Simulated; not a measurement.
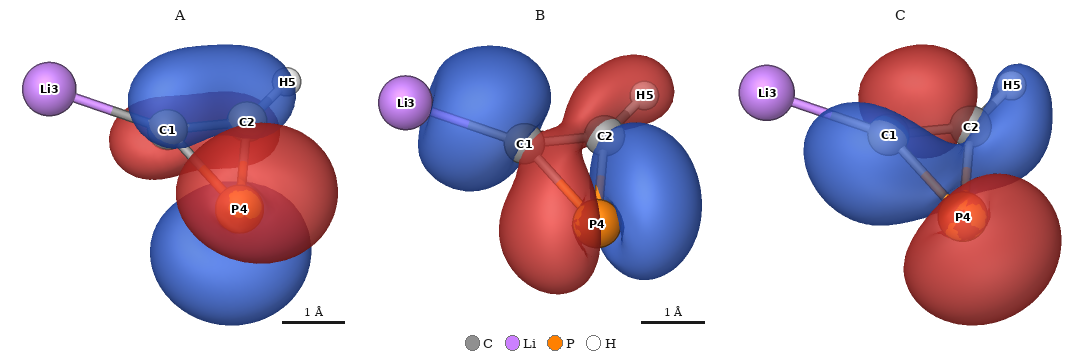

C₂HLiP (SMILES [Li][C]1=[P+]=C1) (charge +1). Three frontier orbitals at ±0.1 Å⁻³ᐟ² (blue and red are the two phases), in no order.

Geometry: B3LYP-D3(BJ)/def2-SVP.

These are results of an electronic-structure code, isolated molecule in a Gaussian basis; Kohn-Sham density functional theory, functional PBE0, not measurements.

Input

```
crystal:
  periodic: [false, false, false]
  atoms:
    - {symbol: C, position_ang: [-0.039889, 0.455820, -0.234736]}
    - {symbol: C, position_ang: [0.487282, -0.619188, 0.431921]}
    - {symbol: Li, position_ang: [-1.289435, 1.250374, -1.611317]}
    - {symbol: P, position_ang: [1.210640, 0.810987, 1.009596]}
    - {symbol: H, position_ang: [0.426622, -1.709652, 0.496148]}
basis:
  gaussian: {orbitals: def2-TZVPD}
output: {forces: true, orbitals: {seedname: orbitals}}
total_charge: 1
hamiltonian: {xc: {name: PBE0}}
```

Launched as:

```sh
dft run input.yaml --threads 1 --pin off --max-ram 2610MiB --events-out events.jsonl --progress --plain --runs-dir runs
```

> Order the three orbitals by energy and name them.

C is the HOMO−1 (−13.53 eV). Its weight (Hirshfeld) is mainly on P4 (about 45 %), C1 (about 30 %) and C2 (about 20 %); it is symmetric in the molecular plane (an in-plane orbital: σ, lone-pair or in-plane π type). B is the HOMO (−12.32 eV). Its weight (Hirshfeld) is mainly on C1 (about 40 %), P4 (about 35 %) and C2 (about 15 %); it is symmetric in the molecular plane (an in-plane orbital: σ, lone-pair or in-plane π type). A is the LUMO (−7.58 eV). Its weight (Hirshfeld) is mainly on P4 (about 70 %), C1 (about 15 %) and C2 (about 15 %); it changes sign across the molecular plane (π type); π-bonding across C1–C2.

> What is the HOMO–LUMO gap?

4.74 eV between the orbital energies.

Timing: the run behind this (5 atoms in its input) took 4.5 s (wall time) on one thread of AMD EPYC 7R43 (Zen 3). The host was shared with other jobs. The program was a development build.
